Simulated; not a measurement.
# Mg: what a guessed cell relaxes into, part 2 of 2

The task: take a trial cell of Mg to zero force and stress.

DFT PBE, scalar-relativistic, plane waves, PAW.

## Step 5: Relaxation on the finer mesh

The end of the coarse run is the new start.

input.yaml reads:

```yaml
crystal:
  lattice:
    - [3.0643506404, -2.903e-07, 0.0]
    - [-1.5321750688, 2.6538056459, 0.0]
    - [0.0, 0.0, 29.2364312415]
  atoms:
    - { symbol: Mg, position: [0.3333333333, 0.6666666667, 0.2240380274] }
    - { symbol: Mg, position: [0.6666666667, 0.3333333333, 0.3232243887] }
  periodic: [true, true, false]
basis:
  ecutwfc: 420
kpoints:
  mp_grid: { grid: [24, 24, 1] }
hamiltonian:
  xc: pbe
scf:
  occupations: { method: gaussian, width: 0.1 }
output:
  forces: true
  stress: true
  eigenvalues: true
  write_density: true
  write_potential: true
  elf: true
  volumetric_format: npy
relax:
  adjacent_minimum: "off"
  f_tol: 0.01
  max_steps: 80
  cell: { stress_2d_tol: 0.02 }
```

Started as:

```
dft run input.yaml --threads 1 --pin off --max-ram 2560MiB --backend cpu --events-out ev --progress --plain --runs-dir out
```

Standard output:

```text
Warning: RAYON_NUM_THREADS=1 ignored (pool sized by the plan → 1); use --threads N
Engine: dft, x86_64-unknown-linux-gnu
Pseudopotentials: kind: paw
Pseudopotential: Mg, paw, valence charge 10, recommended cutoff 420 eV (normal), Mg.paw
Functional definition: PBE
  parameter kappa = 0.804
  parameter beta = 0.06672455060314922
  exchange = pbe_x(kappa = kappa, mu = beta*pi^2/3)
  correlation = pbe_c(beta = beta)
Crystal: 2 atoms, lattice volume = 237.756 Å³
Basis set: ecut = 420 eV, 4609 PW (Γ), exchange–correlation on 48×48×400 points (8 copies of the dense FFT grid, shifted against one another)
Bands: 14, of which v1, the nominal top of the filled ones, is band 10 counted from 1 (9 counted from 0)
Symmetry: 12 space group operations
Space group: P-3m1 (ITA 164), of the structure as read, at distance tolerance 6.2e-5 Å
k-points: 61 of 576
Non-local potential: Mg, projectors of the file, l = 0: 3, l = 1: 2, l = 2: 1
PAW form: soft (Blöchl's): semilocal exchange-correlation on the pseudo side does not see the compensation charge
PAW one-centre angular grid: Mg, 110 points (default); XC on 64 Gauss nodes
Initial density: superposition of atomic densities (neutral atoms: chi_scale 0, normalization atom), corrected by the library's trained network
Initial wavefunctions: pseudopotential atomic-orbital guess
Functional: x = pbe(κ = 0.804, μ = 0.2195149727645171), c = pbe(β = 0.06672455060314922)
SCF iter   1: F=—  HF=-3846.982875 eV  |F-HF|=—  |Δ(HF+E_count)|=         —  Δρ=4.60e-4  dr2=1.01e-3  ethr=1.77e-3  ⟨swp⟩=10.7  Hψ=7121  notcnv=0
preconditioner: auto → LDOS  [metal: Δε(μ)=0.023 eV  Ē_g=5.515 eV  σ=0.100 eV  W_gap=0.13  n_scr=16 (ndim 8)  ℏωp=4.8 eV  f_vac=0.728  D(μ)=1.02/eV (n_scr^D=8)  β→1.0]
SCF iter   2: F=—  HF=-3846.983204 eV  |F-HF|=—  |Δ(HF+E_count)|=   3.29e-4  Δρ=1.88e-4  dr2=2.75e-4  ethr=5.06e-6  ⟨swp⟩=3.5  Hψ=2168  notcnv=0
SCF iter   3: F=—  HF=-3846.983202 eV  |F-HF|=—  |Δ(HF+E_count)|=   1.91e-6  Δρ=6.09e-5  dr2=1.87e-5  ethr=1.37e-6  ⟨swp⟩=2.5  Hψ=1233  notcnv=0
SCF iter   4: F=—  HF=-3846.983195 eV  |F-HF|=—  |Δ(HF+E_count)|=   7.08e-6  Δρ=1.74e-5  dr2=6.64e-7  ethr=9.34e-8  ⟨swp⟩=3.0  Hψ=1429  notcnv=0
iter 5 did not close the SCF: its close was put off for the readings that it lacked (scf_convergence_deferred on its scf_iter line)
SCF iter   5: F=-3846.983196 eV  HF=-3846.983196 eV  |F-HF|=1.12e-7  |Δ(HF+E_count)|=   1.54e-6  Δρ=4.09e-6  dr2=5.90e-8  ethr=3.32e-9  ⟨swp⟩=2.7  Hψ=1572  notcnv=0
iter 6 did not close the SCF: its close was put off until two iterations running show no level that it waits for move by more than its bar (scf_convergence_deferred on its scf_iter line)
SCF iter   6: F=-3846.983196 eV  HF=-3846.983196 eV  |F-HF|=1.81e-8  |Δ(HF+E_count)|=   1.05e-7  Δρ=1.81e-6  dr2=5.12e-9  ethr=2.95e-10  ⟨swp⟩=12.9  Hψ=7575  notcnv=0
iter 7 did not close the SCF: its close was put off until two iterations running show no level that it waits for move by more than its bar (scf_convergence_deferred on its scf_iter line)
SCF iter   7: F=-3846.983196 eV  HF=-3846.983196 eV  |F-HF|=2.18e-9  |Δ(HF+E_count)|=   1.80e-8  Δρ=2.24e-7  dr2=1.75e-10  ethr=2.56e-11  ⟨swp⟩=7.5  Hψ=5126  notcnv=0
SCF iter   8: F=-3846.983196 eV  HF=-3846.983196 eV  |F-HF|=4.59e-11  |Δ(HF+E_count)|=   2.19e-9  Δρ=2.47e-8  dr2=2.07e-12  ethr=1.00e-12  ⟨swp⟩=6.1  Hψ=3911  notcnv=0
SCF 1 converged in 8 iterations: F = -3846.983196 eV  dr2 = 2.07e-12
relax step   1: F+E_penalty+E_count = -3846.98319618 eV  Δ(F+E_penalty+E_count) = +0.000e0 eV  max|allowed force component| = 1.363e-1 eV/Å  Δτ_max = 0.0000 Å  P = +0.339 N/m  Ω = 237.756 Å³  fix = [c, alpha, beta]  reactions: c +0.000 N/m  (8 SCF iters, dr2 threshold 1.00e-7 eV, accepted)
Crystal: 2 atoms, lattice volume = 239.422 Å³
Basis set: ecut = 420 eV, 4657 PW (Γ), exchange–correlation on 48×48×400 points (8 copies of the dense FFT grid, shifted against one another)
Initial density: handed on by an earlier stage of this run
Initial wavefunctions: those handed on with the density
iter 1 solved again at ethr=3.97e-5 eV; its pass at ethr=3.10e-3 eV (dr2=7.95e-3 eV) is discarded
SCF iter   1: F=—  HF=-3846.998198 eV  |F-HF|=—  |Δ(HF+E_count)|=         —  Δρ=8.66e-4  dr2=9.97e-3  ethr=3.97e-5  ⟨swp⟩=2.3  Hψ=6992  notcnv=0
eigensolver tolerance schedule calibrated: the retry pair's looser diagonalisation under-reported the residual by θ = 0.20 (0.11/decade); ethr = c·dr2/N_el runs at the constant in force after the calibration composes with the one it found (an armed cap, an earlier calibration), c = 8.7e-2
preconditioner: auto → LDOS  [metal: Δε(μ)=0.016 eV  Ē_g=5.546 eV  σ=0.100 eV  W_gap=0.09  n_scr=16 (ndim 8)  ℏωp=4.8 eV  f_vac=0.735  D(μ)=1.21/eV (n_scr^D=8)  β→1.0]
SCF iter   2: F=—  HF=-3846.996366 eV  |F-HF|=—  |Δ(HF+E_count)|=   1.83e-3  Δρ=4.11e-4  dr2=1.27e-3  ethr=3.97e-5  ⟨swp⟩=2.1  Hψ=1126  notcnv=0
SCF iter   3: F=—  HF=-3846.996467 eV  |F-HF|=—  |Δ(HF+E_count)|=   1.01e-4  Δρ=9.02e-5  dr2=3.53e-5  ethr=5.51e-6  ⟨swp⟩=2.8  Hψ=1235  notcnv=0
SCF iter   4: F=—  HF=-3846.996481 eV  |F-HF|=—  |Δ(HF+E_count)|=   1.37e-5  Δρ=1.03e-5  dr2=5.64e-7  ethr=1.53e-7  ⟨swp⟩=2.7  Hψ=1097  notcnv=0
iter 5 did not close the SCF: its close was put off until two iterations running show no level that it waits for move by more than its bar (scf_convergence_deferred on its scf_iter line)
SCF iter   5: F=-3846.996481 eV  HF=-3846.996481 eV  |F-HF|=8.63e-10  |Δ(HF+E_count)|=   4.02e-7  Δρ=3.43e-6  dr2=2.87e-8  ethr=8.68e-10  ⟨swp⟩=17.0  Hψ=7626  notcnv=0
SCF iter   6: F=-3846.996481 eV  HF=-3846.996481 eV  |F-HF|=5.46e-9  |Δ(HF+E_count)|=   6.64e-9  Δρ=8.75e-7  dr2=2.38e-9  ethr=1.24e-10  ⟨swp⟩=8.1  Hψ=5211  notcnv=0
SCF 2 converged in 6 iterations: F = -3846.996481 eV  dr2 = 2.38e-9
relax step   2: F+E_penalty+E_count = -3846.99648144 eV  Δ(F+E_penalty+E_count) = -1.329e-2 eV  max|allowed force component| = 5.836e-2 eV/Å  Δτ_max = 0.0609 Å  P = +0.313 N/m  Ω = 239.422 Å³  energy of the carried Pulay correction = -5.618e-6 eV  fix = [c, alpha, beta]  reactions: c +0.000 N/m  (6 SCF iters, dr2 threshold 2.00e-7 eV, accepted)
Crystal: 2 atoms, lattice volume = 242.423 Å³
Basis set: ecut = 420 eV, 4705 PW (Γ), exchange–correlation on 48×48×400 points (8 copies of the dense FFT grid, shifted against one another)
iter 1 solved again at ethr=3.31e-5 eV; its pass at ethr=3.10e-3 eV (dr2=6.62e-3 eV) is discarded
SCF iter   1: F=—  HF=-3847.001795 eV  |F-HF|=—  |Δ(HF+E_count)|=         —  Δρ=8.33e-4  dr2=8.55e-3  ethr=3.31e-5  ⟨swp⟩=2.1  Hψ=7389  notcnv=0
eigensolver tolerance schedule calibrated: the retry pair's looser diagonalisation under-reported the residual by θ = 0.22 (0.11/decade); ethr = c·dr2/N_el runs at the constant in force after the calibration composes with the one it found (an armed cap, an earlier calibration), c = 7.7e-2
preconditioner: auto → LDOS  [metal: Δε(μ)=0.029 eV  Ē_g=5.536 eV  σ=0.100 eV  W_gap=0.16  n_scr=16 (ndim 8)  ℏωp=4.8 eV  f_vac=0.740  D(μ)=1.38/eV (n_scr^D=8)  β→1.0]
SCF iter   2: F=—  HF=-3847.000053 eV  |F-HF|=—  |Δ(HF+E_count)|=   1.74e-3  Δρ=3.90e-4  dr2=1.08e-3  ethr=3.28e-5  ⟨swp⟩=2.0  Hψ=1121  notcnv=0
SCF iter   3: F=—  HF=-3847.000151 eV  |F-HF|=—  |Δ(HF+E_count)|=   9.81e-5  Δρ=8.96e-5  dr2=3.41e-5  ethr=4.16e-6  ⟨swp⟩=3.1  Hψ=1318  notcnv=0
SCF iter   4: F=—  HF=-3847.000161 eV  |F-HF|=—  |Δ(HF+E_count)|=   1.01e-5  Δρ=1.02e-5  dr2=6.86e-7  ethr=1.31e-7  ⟨swp⟩=2.6  Hψ=1069  notcnv=0
SCF iter   5: F=-3847.000162 eV  HF=-3847.000162 eV  |F-HF|=1.77e-8  |Δ(HF+E_count)|=   5.55e-7  Δρ=1.92e-6  dr2=3.07e-8  ethr=7.68e-10  ⟨swp⟩=17.2  Hψ=7531  notcnv=0
SCF 3 converged in 5 iterations: F = -3847.000162 eV  dr2 = 3.07e-8
relax step   3: F+E_penalty+E_count = -3847.00016191 eV  Δ(F+E_penalty+E_count) = -3.680e-3 eV  max|allowed force component| = 1.871e-2 eV/Å  Δτ_max = 0.0518 Å  P = +0.149 N/m  Ω = 242.423 Å³  energy of the carried Pulay correction = -1.564e-5 eV  fix = [c, alpha, beta]  reactions: c +0.000 N/m  (5 SCF iters, dr2 threshold 2.00e-7 eV, accepted)
Crystal: 2 atoms, lattice volume = 244.120 Å³
Basis set: ecut = 420 eV, 4753 PW (Γ), exchange–correlation on 48×48×400 points (8 copies of the dense FFT grid, shifted against one another)
iter 1 solved again at ethr=9.91e-7 eV; its pass at ethr=3.10e-3 eV (dr2=1.98e-4 eV) is discarded
SCF iter   1: F=—  HF=-3847.000417 eV  |F-HF|=—  |Δ(HF+E_count)|=         —  Δρ=9.36e-5  dr2=1.84e-4  ethr=9.91e-7  ⟨swp⟩=3.5  Hψ=6615  notcnv=0
preconditioner: auto → LDOS  [metal: Δε(μ)=0.055 eV  Ē_g=5.490 eV  σ=0.100 eV  W_gap=0.29  n_scr=16 (ndim 8)  ℏωp=4.8 eV  f_vac=0.738  D(μ)=1.35/eV (n_scr^D=8)  β→1.0]
SCF iter   2: F=—  HF=-3847.000370 eV  |F-HF|=—  |Δ(HF+E_count)|=   4.74e-5  Δρ=4.73e-5  dr2=1.13e-5  ethr=9.18e-7  ⟨swp⟩=1.9  Hψ=924  notcnv=0
SCF iter   3: F=—  HF=-3847.000369 eV  |F-HF|=—  |Δ(HF+E_count)|=   8.19e-7  Δρ=9.96e-6  dr2=1.66e-6  ethr=5.66e-8  ⟨swp⟩=3.7  Hψ=1468  notcnv=0
SCF iter   4: F=—  HF=-3847.000369 eV  |F-HF|=—  |Δ(HF+E_count)|=   1.02e-7  Δρ=2.33e-6  dr2=8.94e-8  ethr=8.32e-9  ⟨swp⟩=1.9  Hψ=950  notcnv=0
SCF iter   5: F=-3847.000369 eV  HF=-3847.000369 eV  |F-HF|=5.48e-10  |Δ(HF+E_count)|=   3.23e-9  Δρ=4.66e-7  dr2=2.84e-9  ethr=1.66e-10  ⟨swp⟩=15.3  Hψ=7001  notcnv=0
SCF 4 converged in 5 iterations: F = -3847.000369 eV  dr2 = 2.84e-9
relax step   4: F+E_penalty+E_count = -3847.00036902 eV  Δ(F+E_penalty+E_count) = -2.071e-4 eV  max|allowed force component| = 1.043e-4 eV/Å  Δτ_max = 0.0053 Å  P = -0.084 N/m  Ω = 244.120 Å³  energy of the carried Pulay correction = -2.125e-5 eV  fix = [c, alpha, beta]  reactions: c -0.000 N/m  (5 SCF iters, dr2 threshold 3.33e-8 eV, accepted)
Crystal: 2 atoms, lattice volume = 243.396 Å³
iter 1 solved again at ethr=5.02e-8 eV; its pass at ethr=3.10e-3 eV (dr2=1.00e-5 eV) is discarded
SCF iter   1: F=—  HF=-3847.000439 eV  |F-HF|=—  |Δ(HF+E_count)|=         —  Δρ=3.81e-5  dr2=9.95e-6  ethr=5.02e-8  ⟨swp⟩=4.7  Hψ=6989  notcnv=0
preconditioner: auto → LDOS  [metal: Δε(μ)=0.059 eV  Ē_g=5.504 eV  σ=0.100 eV  W_gap=0.31  n_scr=16 (ndim 8)  ℏωp=4.8 eV  f_vac=0.737  D(μ)=1.35/eV (n_scr^D=8)  β→1.0]
SCF iter   2: F=—  HF=-3847.000438 eV  |F-HF|=—  |Δ(HF+E_count)|=   6.06e-7  Δρ=1.42e-5  dr2=1.86e-6  ethr=4.97e-8  ⟨swp⟩=2.0  Hψ=980  notcnv=0
SCF iter   3: F=—  HF=-3847.000439 eV  |F-HF|=—  |Δ(HF+E_count)|=   7.48e-7  Δρ=4.24e-6  dr2=1.01e-7  ethr=9.29e-9  ⟨swp⟩=2.3  Hψ=1017  notcnv=0
SCF iter   4: F=-3847.000439 eV  HF=-3847.000439 eV  |F-HF|=4.57e-9  |Δ(HF+E_count)|=   1.45e-7  Δρ=8.64e-7  dr2=7.34e-9  ethr=5.29e-11  ⟨swp⟩=15.0  Hψ=6843  notcnv=0
SCF 5 converged in 4 iterations: F = -3847.000439 eV  dr2 = 7.34e-9
relax step   5: F+E_penalty+E_count = -3847.00043936 eV  Δ(F+E_penalty+E_count) = -7.034e-5 eV  max|allowed force component| = 3.767e-4 eV/Å  Δτ_max = 0.0020 Å  P = -0.005 N/m  Ω = 243.396 Å³  energy of the carried Pulay correction = -1.886e-5 eV  fix = [c, alpha, beta]  reactions: c -0.000 N/m  (4 SCF iters, dr2 threshold 1.06e-8 eV, accepted)
Initial wavefunctions: pseudopotential atomic-orbital guess (no wavefunctions were taken with the density)
iter 1 solved again at ethr=1.66e-6 eV; its pass at ethr=3.10e-3 eV (dr2=3.31e-4 eV) is discarded
SCF iter   1: F=—  HF=-3847.000206 eV  |F-HF|=—  |Δ(HF+E_count)|=         —  Δρ=2.46e-5  dr2=4.41e-8  ethr=1.66e-6  ⟨swp⟩=3.9  Hψ=9290  notcnv=0
eigensolver tolerance schedule: the retry pair's looser diagonalisation over-reported the residual by 7501.29 of it (diagonalisation noise at an unbounded share of the residual, at the tolerance the schedule requests for it); recorded, not acted on — ethr = c·dr2/N_el stays at c = 1.0e-1
preconditioner: auto → LDOS  [metal: Δε(μ)=0.058 eV  Ē_g=5.498 eV  σ=0.100 eV  W_gap=0.30  n_scr=16 (ndim 8)  ℏωp=4.8 eV  f_vac=0.737  D(μ)=1.35/eV (n_scr^D=8)  β→1.0]
SCF iter   2: F=—  HF=-3847.000456 eV  |F-HF|=—  |Δ(HF+E_count)|=   2.50e-4  Δρ=1.20e-6  dr2=6.01e-9  ethr=2.21e-10  ⟨swp⟩=4.8  Hψ=2145  notcnv=0
SCF iter   3: F=—  HF=-3847.000456 eV  |F-HF|=—  |Δ(HF+E_count)|=   5.83e-8  Δρ=2.51e-7  dr2=5.17e-10  ethr=3.00e-11  ⟨swp⟩=3.1  Hψ=1507  notcnv=0
SCF iter   4: F=—  HF=-3847.000456 eV  |F-HF|=—  |Δ(HF+E_count)|=   5.18e-8  Δρ=1.23e-7  dr2=6.44e-11  ethr=2.58e-12  ⟨swp⟩=3.2  Hψ=1594  notcnv=0
SCF iter   5: F=-3847.000456 eV  HF=-3847.000456 eV  |F-HF|=6.68e-11  |Δ(HF+E_count)|=   9.42e-9  Δρ=2.09e-8  dr2=1.57e-12  ethr=1.00e-12  ⟨swp⟩=9.3  Hψ=5738  notcnv=0
SCF 6 converged in 5 iterations: F = -3847.000456 eV  dr2 = 1.57e-12
relax step   6: F+E_penalty+E_count = -3847.00045594 eV  Δ(F+E_penalty+E_count) = -1.659e-5 eV  max|allowed force component| = 3.636e-4 eV/Å  Δτ_max = 0.0000 Å  P = -0.005 N/m  Ω = 243.396 Å³  fix = [c, alpha, beta]  reactions: c -0.000 N/m  stress off target by 4.87e-3 N/m on what of the cell is left free  SCF on the basis re-selected at this cell (its energy is not comparable with the rows above)  (5 SCF iters)
basis re-selected at this cell: Δ(F+E_penalty+E_count) = -1.659e-5 eV, ΔP = -0.000 N/m vs the last step (what re-selecting the basis moved, of the pressure what is left beyond the Pulay correction that the steps carried, after the strain that the cell walked since its last selection, with what the two solves' SCF thresholds leave and, on support functions, any second-order correction that the steps lacked; it is no measure of the basis error at this ecutwfc). This SCF's stress stands 4.87e-3 N/m from its target on what of the cell is left free (relax.cell.stress_2d_tol is 2.00e-2 N/m) and its largest allowed force component is 3.64e-4 eV/Å (relax.f_tol is 1.00e-2 eV/Å): within both
SCF converged after 5 iterations
Free energy (F): -3847.000456 eV
Harris-Foulkes:  -3847.000456 eV  (|F-HF|=6.68e-11)
Internal energy: -3846.993726 eV  (E = F + TS)
E sigma→0 (E₀):  -3846.997091 eV
Entropy (-TS):   -0.006730 eV (-3.365 meV/atom)
Fermi energy:    -3.819167 eV
--- Per-component energies (eV) ---
  E_band       = -902.228993
  E_kinetic    = 148.797136
  E_local      = -27989.158474  (includes V_loc(G=0)·N_el)
  E_nonlocal   = 191.685322
  E_hartree    = 13437.706537
  E_xc         = -55.898453
  E_vxc        = -72.060729  (∫ρ·V_xc dr)
  E_paw        = -585.218092  (= ΣΔE_a)
  E_vpaw       = -56.905306  (= ΣTr[D̂ρ^β])
  E_aug_tail   = -0.000006  (compensation charges beyond the density's cutoff)
  E_ewald      = 11005.092304
  E_smearing   = -0.006730  (= −TS)
  E_closure    = -0.000000  (closes the sum)
  Σ components = -3847.000456   (vs F -3847.000456, Δ=0.00e0)
--- Forces (eV/Å), atoms counted from 1 ---
  atom   1  Mg    -0.00000000    -0.00000000     0.00036356
  atom   2  Mg     0.00000000     0.00000000    -0.00036356
  max |Σ_I F_I| component: 4.63e-18 eV/Å
--- 2D stress c σ (N/m, compression-positive) ---
       -0.004874       0.000000      -0.000000
       -0.000000      -0.004874       0.000000
       -0.000000       0.000000      -0.000000
  P = ½ c Tr σ = -0.0049 N/m
--- Band table (eV; the first three rows and the last of 61) ---
  k-point 0: bands = ["-79.7829", "-79.7817", "-46.5739", "-46.5596", "-46.5053", "-46.5053", "-46.5036", "-46.5036", "-9.9236", "-7.6527", "-4.5936", "-1.6561 (-1.6561°)", "-0.3708", "0.2132"]
  k-point 1: bands = ["-79.7828", "-79.7817", "-46.5738", "-46.5595", "-46.5059", "-46.5055", "-46.5041", "-46.5037", "-9.8873", "-7.6166", "-4.5595", "-1.6211 (-1.6211°)", "-0.3350", "0.2489"]
  k-point 2: bands = ["-79.7827", "-79.7815", "-46.5734", "-46.5595", "-46.5075", "-46.5059", "-46.5058", "-46.5041", "-9.7785", "-7.5084", "-4.4571", "-1.5163 (-1.5163°)", "-0.2277", "0.3560"]
  k-point 60: bands = ["-79.7791", "-79.7791", "-46.5625", "-46.5625", "-46.5296", "-46.5274", "-46.5274", "-46.5259", "-3.4349", "-3.2527", "-3.2527", "-1.4577", "-0.3108", "-0.3108"]
  ° read free of the cell's end (the report's vacuum.weakly_bound_levels)
--- Relaxed structure (5 steps of the walk, 5 accepted, 1 SCFs on fresh bases) ---
  F+E_penalty+E_count = -3847.00045594 eV   max|allowed force component| = 3.636e-4 eV/Å   (the final SCF, on the basis selected at the relaxed cell)
  cell:  # Å, volume = 243.3960 Å³
    - [3.100482269531417, -2.937187238655316e-7, -4.0404598896961655e-128]
    - [-1.5502408803978323, 2.6850965562568003, 7.325975497260555e-128]
    - [-3.85493126086608e-127, 5.8452314865338e-127, 29.2364312415]
  atoms:
    - { symbol: Mg, position: [0.33333333333333337, 0.6666666666666667, 0.22764459714296165] }
    - { symbol: Mg, position: [0.6666666666666666, 0.3333333333333333, 0.3196178189570385] }
```

It took 2.3 min on 1 thread of Intel Xeon at 2.50GHz (Skylake/Cascade Lake), shared host; peak memory 0.58 GiB.

Relaxation path:

```csv
step,energy from step 1 (eV/cell),largest force component (eV/Å),area (Å²)
1,0.0000,0.1363,8.132
2,-0.0133,0.0584,8.189
3,-0.0170,0.0187,8.292
4,-0.0172,0.0001,8.350
5,-0.0172,0.0004,8.325
6,-0.0173,0.0004,8.325
```

Step 1 is the start. The plane-wave basis is chosen anew at step 6, where the geometry repeats and the energy can jump.

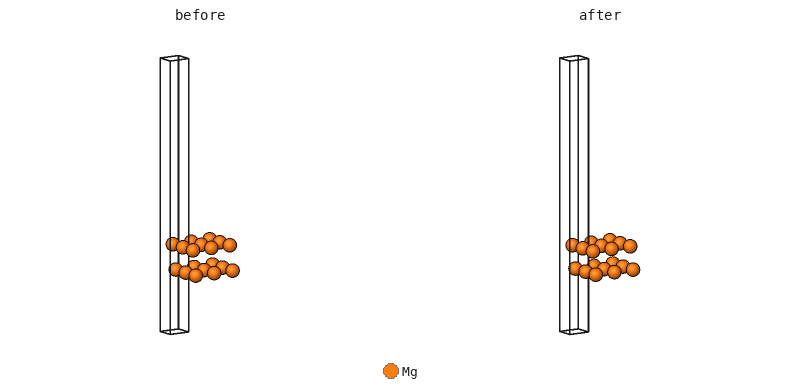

The sheet before (left) and after (right) the relaxation, at one scale.

```
                                                before           after
                                 a (Å)           3.064           3.100
                                 b (Å)           3.064           3.100
                                 γ (°)           120.0           120.0
                        area (Å²/atom)            4.07            4.16
thickness between outermost nuclei (Å)            2.90            2.69
                 shortest distance (Å)           3.064           3.100
                           layer group  p-3m1 (No. 72)  p-3m1 (No. 72)
```

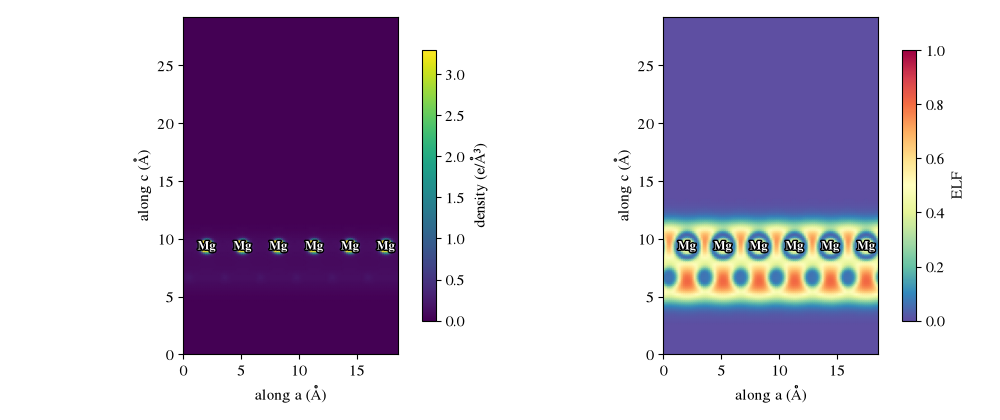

Density (left) and ELF (right) in a lattice plane of the grid's cell (edges 3.10 and 29.24 Å, at 0.333 of the third edge), which holds Mg. Only atoms in the plane are labelled; the density scale stops at 3.29 e/Å³. Both are smooth fields of the valence electrons: close to the nuclei they are not physical.

Maxima of ELF outside the ion cores: 0.81 between the atoms, 1.8 Å from Mg.

## Step 6: Changed: ecutwfc 58.8 Ry, lower_state_search standard

Edit input.yaml of step 5 so:

```diff
@@ -10,3 +10,3 @@
 basis:
-  ecutwfc: 420
+  ecutwfc: "58.8 Ry"
 kpoints:
@@ -17,10 +17,7 @@
   occupations: { method: gaussian, width: 0.1 }
+  lower_state_search: standard
 output:
   forces: true
+  eigenvalues: true
   stress: true
-  eigenvalues: true
-  write_density: true
-  write_potential: true
-  elf: true
-  volumetric_format: npy
 relax:
```

Started as:

```
dft run input.yaml --threads 1 --pin off --max-ram 2560MiB --backend cpu --events-out ev --progress --plain --runs-dir out
```

Standard output, cut to the lines that bear on the results:

```text
Warning: RAYON_NUM_THREADS=1 ignored (pool sized by the plan → 1); use --threads N
[...]
Pseudopotentials: kind: paw
Pseudopotential: Mg, paw, valence charge 10, recommended cutoff 420 eV (normal), Mg.paw
Functional definition: PBE
[...]
Crystal: 2 atoms, lattice volume = 237.756 Å³
Basis set: ecut = 800.0147556320471 eV, 12117 PW (Γ), exchange–correlation on 60×60×540 points (8 copies of the dense FFT grid, shifted against one another)
[...]
  cell:  # Å, volume = 243.3862 Å³
    - [3.1004198559374174, -2.93712811224088e-7, -1.2591685386884498e-128]
    - [-1.550209673605953, 2.6850425044958985, 2.5654584931836924e-128]
    - [-1.2013503848378877e-127, 2.1327130659109117e-127, 29.2364312415]
  atoms:
    - { symbol: Mg, position: [0.33333333333333337, 0.6666666666666667, 0.22764496224542005] }
    - { symbol: Mg, position: [0.6666666666666666, 0.3333333333333333, 0.31961745385458007] }
```

It took 5.2 min on 1 thread of Intel Xeon at 2.50GHz (Skylake/Cascade Lake), shared host; peak memory 0.95 GiB.

| run | ending | energy change | gap (eV) | force (eV/Å) | cycles | time |
| --- | --- | --- | --- | --- | --- | --- |
| step 5 | converged | 0 | 0.00 | 0.00 | - | 2.3 min |
| variant | converged | -0.2 meV/atom | 0.00 | 0.00 | - | 5.2 min |

Changing the cutoff and search for lower states leaves the energy as it was (-0.2 meV/atom).

## Step 7: Outcome

What follows sums up all 2 parts. Changes of volume or cell count from the first structure of part 1.

```
                              quantity                                 value
symmetry at the end (tolerance 0.05 Å)            layer group p-3m1 (No. 72)
                          relaxed cell  a = 3.100 Å, b = 3.100 Å, γ = 120.0°
                                  area                          4.16 Å²/atom
    thickness between outermost nuclei                                2.69 Å
        energy over the standard state                         +0.30 eV/atom
                       gap on the mesh                          none (metal)
```

**Reading.** The layer group p-3m1 (No. 72) is kept, and the area per atom grows by 3.5 % from the first guess. It lies above the element's standard state, so it is metastable at best. No finished test with a distortion of lower symmetry is shown, so the end may be a saddle point.
